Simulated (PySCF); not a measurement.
**C5H8Cl2F2Si: density, localisation and related maps**

```yaml
atoms:
  - { symbol: F, position_ang: [1.6797, 1.1637, -1.4695] }
  - { symbol: C, position_ang: [1.8884, 0.9977, -0.1394] }
  - { symbol: F, position_ang: [3.1690, 1.3566, 0.0807] }
  - { symbol: C, position_ang: [1.6642, -0.4624, 0.2496] }
  - { symbol: Cl, position_ang: [1.8437, -0.5741, 2.0184] }
  - { symbol: C, position_ang: [0.2893, -0.9568, -0.2040] }
  - { symbol: Cl, position_ang: [0.2200, -2.7215, 0.1495] }
  - { symbol: C, position_ang: [-0.8705, -0.2574, 0.4329] }
  - { symbol: C, position_ang: [-1.4369, 0.9755, -0.2964] }
  - { symbol: Si, position_ang: [-2.6292, -0.4804, -0.2399] }
  - { symbol: H, position_ang: [1.2337, 1.6961, 0.4002] }
  - { symbol: H, position_ang: [2.4581, -1.0718, -0.1939] }
  - { symbol: H, position_ang: [0.2390, -0.8771, -1.2937] }
  - { symbol: H, position_ang: [-0.7358, -0.1355, 1.5018] }
  - { symbol: H, position_ang: [-1.5959, 1.8482, 0.3215] }
  - { symbol: H, position_ang: [-0.9496, 1.2353, -1.2262] }
  - { symbol: H, position_ang: [-3.7007, -0.4583, 0.7351] }
  - { symbol: H, position_ang: [-2.7751, -1.2714, -1.4450] }
```

Geometry: GFN2-xTB.

All numbers below come from PBE0/pcSseg-1, SCF density, gas phase, non-relativistic (PySCF).

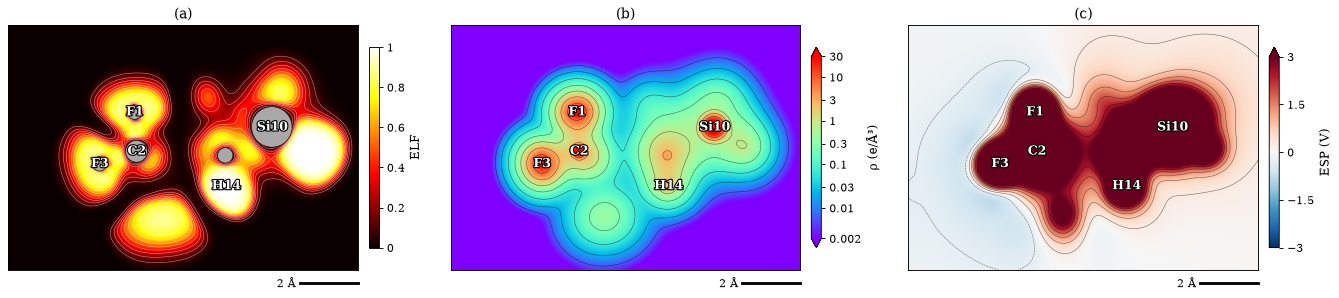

Figure 1. (a) electron localisation function; (b) total electron density; (c) electrostatic potential on the plane of atoms F1, C2 and F3. Grey discs cover the atomic cores in the ELF map.

Interpret the plot.

Answer.
- The plane passes through F, C, Si and H nuclei.
- C–F (1.35 Å): ρ is about 2.3 e/Å³ halfway, with its minimum of 1.8 e/Å³ about 0.5 Å from C; the ELF peaks at about 0.85 between the atoms (a shared but strongly polarised pair).
- The ELF also peaks beside Cl5, F3 and F1, away from the bonds: lone-pair regions.
- In this plane, outside the dense part of the molecule, the potential is most negative (−0.8 V) near F3.

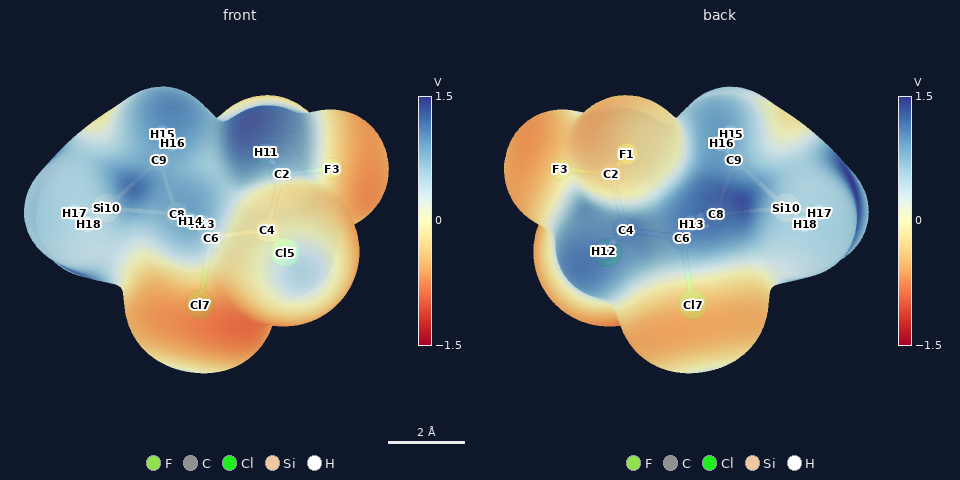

Figure 2. The molecular electrostatic potential painted on the density surface at 0.002 e/bohr³, seen from the front and from behind; red is negative and blue positive.

Where is the surface potential most negative and most positive?

Answer. The most negative region (about −0.9 V) lies over Cl5 and Cl7, the most positive (about +1.4 V) over Si10. Cl5 shows a σ-hole: about +0.4 V at the tip opposite its bond, against about −0.3 V on its flanks. Cl7 shows a σ-hole: about +0.2 V at the tip opposite its bond, against about −0.5 V on its flanks.

What dipole moment does the calculation give?

Answer. Its dipole moment is 2.74 D.

Time and hardware: the PBE0/pcSseg-1 NMR shielding run behind this (18 atoms in its input) took 1.8 min on one thread of Arm Neoverse N1, with a peak memory of 1 GiB. The host was shared, so the time is rough.
